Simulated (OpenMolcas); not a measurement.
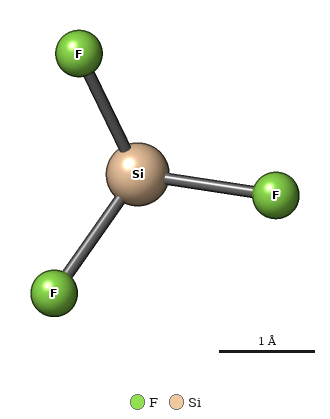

Figure 1. The input geometry (ball-and-stick view, seen on its broad side). Bond lengths as drawn: F–Si 1.58 Å.

## Run report: SiF3, excited-state calculation (part 1 of 4)

The run: excited-state calculation of SiF3, multiplicity 2, SMILES F[Si](F)F. Method and program: CASPT2/cc-pVTZ (OpenMolcas 26.06).

The geometry comes from this level: PBE0-D4/def2-TZVP.

**The input**
```
&GATEWAY
BasisSet
F.cc-pVTZ....
F1 0.784850 -0.507040 1.151700 angstrom
F3 -0.994260 -0.892250 -0.644340 angstrom
F4 0.492160 1.186230 -0.741640 angstrom
End of Basis
BasisSet
Si.cc-pVTZ....
Si2 -0.282750 0.213060 0.234280 angstrom
End of Basis
RICD
&SEWARD
&RASSCF
FileOrb=$CurrDir/step2.RasOrb
Spin=2
Nactel=9 0 0
Inactive=16
Ras2=9
CIRoot=5 5 1
OrbListing=Nothing
&CASPT2
XMultistate=all
DWMS=10
DWType=2
Imaginary=0.2
Convergence=0.0001
```

Run on 1 thread of Intel Xeon (Granite Rapids), 64 GiB of memory available, shared host.

Launch command:
```bash
export MOLCAS_MEM=1860
pymolcas step4.input > step4.log
```

**Log**
```
--- Start Module: gateway ---

                                              &GATEWAY

                       available to each process: 1.9 GB of memory, 1 thread

++    Symmetry information:
      ---------------------

                    Character Table for C1

                             E
                    a        1  x, y, xy, Rz, z, xz, Ry, yz, Rx, I
--

++    Basis set information:
      ----------------------

      Basis set label: F.CC-PVTZ.........

      Electronic valence basis set:
      ------------------
      Associated Effective Charge   9.000000 au
      Associated Actual Charge      9.000000 au
      Nuclear Model: Point charge

      Shell  nPrim  nBasis  Cartesian Spherical Contaminant
         s      10       4        X
         p       5       3        X
         d       2       2                 X
         f       1       1                 X

      Basis set label: SI.CC-PVTZ.........

      Electronic valence basis set:
      ------------------
      Associated Effective Charge  14.000000 au
      Associated Actual Charge     14.000000 au
      Nuclear Model: Point charge

      Shell  nPrim  nBasis  Cartesian Spherical Contaminant
         s      15       5        X
         p       9       4        X
         d       2       2                 X
         f       1       1                 X
--

++    Molecular structure info:
      -------------------------

                    ************************************************
                    **** Cartesian Coordinates / bohr, angstrom ****
                    ************************************************

     Center  Label                x              y              z                     x              y              z
        1      F1               1.483152      -0.958167       2.176398              0.784850      -0.507040       1.151700
        2      F3              -1.878879      -1.686108      -1.217626             -0.994260      -0.892250      -0.644340
        3      F4               0.930048       2.241650      -1.401496              0.492160       1.186230      -0.741640
        4      SI2             -0.534320       0.402625       0.442725             -0.282750       0.213060       0.234280

                    ***************************************
                    *    InterNuclear Distances / bohr    *
                    ***************************************

               1 F1            2 F3            3 F4            4 SI2
    1 F1       0.000000
    2 F3       4.832447        0.000000
    3 F4       4.831778        4.832304        0.000000
    4 SI2      2.987903        2.987877        2.987899        0.000000

                    *******************************************
                    *    InterNuclear Distances / angstrom    *
                    *******************************************

               1 F1            2 F3            3 F4            4 SI2
    1 F1       0.000000
    2 F3       2.557221        0.000000
    3 F4       2.556867        2.557145        0.000000
    4 SI2      1.581130        1.581117        1.581128        0.000000

                    **************************************
                    *    Valence Bond Angles / degree    *
                    **************************************
                          Atom centers                 Phi
                      1 F1       4 SI2      2 F3       107.93
                      1 F1       4 SI2      3 F4       107.91
                      2 F3       4 SI2      3 F4       107.93
--

            Nuclear Potential Energy            176.79845118 au

--- Stop Module: gateway /rc=_RC_ALL_IS_WELL_ ---

--- Start Module: seward ---

                                              &SEWARD

                       available to each process: 1.9 GB of memory, 1 thread

               SEWARD will generate:
                  Multipole Moment integrals up to order  2
                  Kinetic Energy integrals
                  Nuclear Attraction integrals (point charge)
                  One-Electron Hamiltonian integrals
                  Velocity integrals
                  Orbital angular momentum around ( -0.0565   0.0425   0.0468 )
                  Velocity quadrupole around ( -0.0565   0.0425   0.0468 )
                  RI decomposed two-electron repulsion integrals stored Cholesky style
                   - acCD auxiliary basis
                   - CD Threshold:   1.00E-04

                   Integrals are discarded if absolute value <: 1.00E-14
                   Integral cutoff threshold is set to       <: 1.00E-16

            Nuclear Potential Energy            176.79845118 au

      Basis set specifications :
      Symmetry species         a
      Basis functions          124

--- Stop Module: seward /rc=_RC_ALL_IS_WELL_ ---
--- Module seward spent 1 second ---

--- Start Module: rasscf ---

                                              &RASSCF

                       available to each process: 1.9 GB of memory, 1 thread

      Header of the ONEINT file:
      --------------------------

      OrdInt status: non-squared

      Cartesian coordinates in angstrom:
      -----------------------------------------------------
      No.  Label        X            Y            Z
      -----------------------------------------------------
       1   F1         0.78485000  -0.50704000   1.15170000
       2   F3        -0.99426000  -0.89225000  -0.64434000
       3   F4         0.49216000   1.18623000  -0.74164000
       4   SI2       -0.28275000   0.21306000   0.23428000
      -----------------------------------------------------
      Nuclear repulsion energy =  176.79845118

++    Wave function specifications:
      -----------------------------

      Number of closed shell electrons          32
      Number of electrons in active shells       9
      Max number of holes in RAS1 space          0
      Max nr of electrons in RAS3 space          0
      Number of inactive orbitals               16
      Number of active orbitals                  9
      Number of secondary orbitals              99
      Spin quantum number                      0.5
      State symmetry                             1
--

++    Orbital specifications:
      -----------------------

      Symmetry species                           1
                                                 a
      Frozen orbitals                            0
      Inactive orbitals                         16
      Active orbitals                            9
      RAS1 orbitals                              0
      RAS2 orbitals                              9
      RAS3 orbitals                              0
      Secondary orbitals                        99
      Deleted orbitals                           0
      Number of basis functions                124
--

++    CI expansion specifications:
      ----------------------------

      Number of CSFs                          8820
      Number of determinants                 15876
      Number of root(s) required                 5
      Root chosen for geometry opt.              5
      CI roots used                              1     2     3     4     5
      weights                                0.200 0.200 0.200 0.200 0.200
      highest root included in the CI            5
      max. size of the explicit Hamiltonian    200
--

++    Optimization specifications:
      ----------------------------

      RASSCF algorithm: LK RI/DF
      Maximum number of macro iterations       200
      Maximum number of SX iterations          100
      Threshold for RASSCF energy            1.000E-08
      Threshold for max MO rotation          1.000E-01
      Threshold for max BLB element          1.000E-04
      Level shift parameter                  5.000E-01
      Make Quasi-Newton update
--

      The MO-coefficients are taken from the file:
      step2.RasOrb
      Title: RASSCF average (pseudo-natural) orbitals

      Total molecular charge    0.00

      ************************************************************************************************************************
      *                                            Wave function control section                                             *
      ************************************************************************************************************************

                                         RASSCF iterations: Energy and convergence statistics
                                         ----------------------------------------------------

          iter iter root      energy       change     param      element    value   shift minimum  type update hh:mm:ss
 Nr of preliminary CI iterations:   5
        1   1    5    0  -587.35388348    0.00E+00   3.92E-04   18  37 1 -4.63E-05   0.35   0.00    SX    NO    0:00:00
        2   1    5    0  -587.35388352   -3.40E-08* -1.88E-04   17  83 1 -1.77E-05   0.35   0.00    SX    NO    0:00:00
        3   1    4    0  -587.35388352   -4.59E-09  -9.55E-05   11  18 1 -6.00E-06   0.35   0.00    SX    NO    0:00:00
        4   6    5    0  -587.35388474   -1.22E-06*  1.43E-04   17  78 1 -4.02E-05   0.35   0.00    SX    NO    0:00:00
        5   3    5    0  -587.35388476   -1.36E-08* -1.65E-04   11  55 1 -3.19E-05   0.35   1.53    QN   YES    0:00:00
        6   3    5    0  -587.35388476   -6.44E-09  -2.84E-05    2  78 1 -1.39E-05   0.35   0.89    QN   YES    0:00:00
      Convergence after  6 iterations
        7   1    5    0  -587.35388476   -8.53E-10  -2.84E-05   20  77 1 -5.19E-06   0.35   0.89    QN   YES    0:00:00

      ************************************************************************************************************************
                                                      Wave function printout:
                       occupation of active orbitals, and spin coupling of open shells (u,d: Spin up or down)
      ************************************************************************************************************************

      Note: transformation to natural orbitals
      has been made, which may change the order of the CSFs.

      printout of CI-coefficients larger than  0.05 for root  1
      energy=    -587.587634
      conf/sym  111111111     Coeff  Weight
             1  2222u0000   0.96342 0.92819
             6  22220u000  -0.19353 0.03745

      printout of CI-coefficients larger than  0.05 for root  2
      energy=    -587.322587
      conf/sym  111111111     Coeff  Weight
             2  222u20000  -0.13287 0.01765
             7  222200u00  -0.96727 0.93561
            75  2u22u0d00   0.06378 0.00407

      printout of CI-coefficients larger than  0.05 for root  3
      energy=    -587.304818
      conf/sym  111111111     Coeff  Weight
             1  2222u0000  -0.19152 0.03668
             4  2u2220000  -0.09745 0.00950
             6  22220u000  -0.95481 0.91167
            70  22u2ud000  -0.05639 0.00318

      printout of CI-coefficients larger than  0.05 for root  4
      energy=    -587.280606
      conf/sym  111111111     Coeff  Weight
             4  2u2220000  -0.95878 0.91926
             6  22220u000   0.09567 0.00915
            11  222ud0u00   0.05595 0.00313
            18  2u22du000  -0.05631 0.00317
           138  2u2202000   0.11963 0.01431
           141  2u2200200   0.12421 0.01543

      printout of CI-coefficients larger than  0.05 for root  5
      energy=    -587.273779
      conf/sym  111111111     Coeff  Weight
             2  222u20000  -0.95903 0.91974
             7  222200u00   0.13433 0.01804
            27  222020u00   0.06078 0.00369
            29  22202000u   0.06595 0.00435
           106  222u02000   0.11510 0.01325
           109  222u00200   0.12436 0.01547

      Natural orbitals and occupation numbers for root  1
      sym 1:   1.981786   1.990805   1.998860   1.981928   1.001186   0.007731   0.001658   0.018212   0.017832

      Natural orbitals and occupation numbers for root  2
      sym 1:   1.970813   1.983516   1.996083   1.964717   0.065332   0.004856   0.982831   0.017145   0.014707

      Natural orbitals and occupation numbers for root  3
      sym 1:   1.980968   1.974953   1.994181   1.979539   0.040574   0.989303   0.002837   0.017462   0.020183

      Natural orbitals and occupation numbers for root  4
      sym 1:   1.988376   1.015021   1.998430   1.982654   1.899285   0.050788   0.042203   0.012666   0.010577

      Natural orbitals and occupation numbers for root  5
      sym 1:   1.987331   1.994395   1.999255   1.018859   1.895331   0.034208   0.054473   0.012001   0.004147

      ************************************************************************************************************************
      *                                                    Final results                                                     *
      ************************************************************************************************************************

++    Final optimization conditions:
      ------------------------------

      Average CI energy                            -587.35388476
      RASSCF energy for state  5                   -587.27377910
      Super-CI energy                                -0.00000000
      RASSCF energy change                            0.00000000
      Max change in MO coefficients              -1.888E-05
      Max non-diagonal density matrix element    -2.836E-05
      Maximum BLB matrix element                 -5.191E-06
      (orbital pair  20,  77 in symmetry   1)
      Norm of electronic gradient            2.268E-01
--

      Final state energy(ies):
      ------------------------

::    RASSCF root number  1 Total energy:   -587.58763358
::    RASSCF root number  2 Total energy:   -587.32258727
::    RASSCF root number  3 Total energy:   -587.30481775
::    RASSCF root number  4 Total energy:   -587.28060612
::    RASSCF root number  5 Total energy:   -587.27377910
      Von Neumann Entropy (Root   1) =  0.69515

      Mulliken population analysis for root number:  1
      -----------------------------------------------

++    Molecular charges:
      ------------------

      Mulliken charges per centre
      ---------------------------

                F1      F3      F4      SI2
      Total    9.2638  9.3258  9.3261 13.0844

      N-E     -0.2638 -0.3258 -0.3261  0.9156

      Total electronic charge=   41.000000

      Total            charge=   -0.000000
--

      Expectation values of various properties for root number:  1
      -----------------------------------------------------------

++    Molecular properties:
      ---------------------

      Charge (e):
                      =   -0.0000
      Dipole Moment (debye):
      Origin of the operator (angstrom)=   -0.0299    0.0225    0.0248
                   X= -8.2045E-01               Y=  6.4019E-01               Z=  1.3117E+00           Total=  1.6744E+00
      Quadrupole Moment (debye*angstrom):
      Origin of the operator (angstrom)=   -0.0299    0.0225    0.0248
                  XX= -2.7295E+01              XY= -1.5166E+00              XZ= -1.4012E+00              YY= -2.8194E+01
                  YZ=  1.0821E+00              ZZ= -2.7578E+01
      In traceless form (debye*angstrom)
                  XX=  5.9085E-01              XY= -2.2748E+00              XZ= -2.1018E+00              YY= -7.5723E-01
                  YZ=  1.6231E+00              ZZ=  1.6638E-01
--

      Mulliken spin population analysis for root number:  1
      ---------------------------------------------------

++    Molecular charges:
      ------------------

      Mulliken spin population per centre
      ---------------------------

                F1      F3      F4      SI2
      Total    0.0419  0.0200  0.0199  0.9182

      Total electronic spin=    1.000000
--

      Von Neumann Entropy (Root   2) =  0.85779

      Mulliken population analysis for root number:  2
      -----------------------------------------------

++    Molecular charges:
      ------------------

      Mulliken charges per centre
      ---------------------------

                F1      F3      F4      SI2
      Total    9.1720  9.2889  9.2937 13.2453
```

The OpenMolcas run behind this (4 atoms in its input) took 52 s of wall time on one thread of Intel Xeon 6975P-C (Granite Rapids). The machine was shared with other jobs.
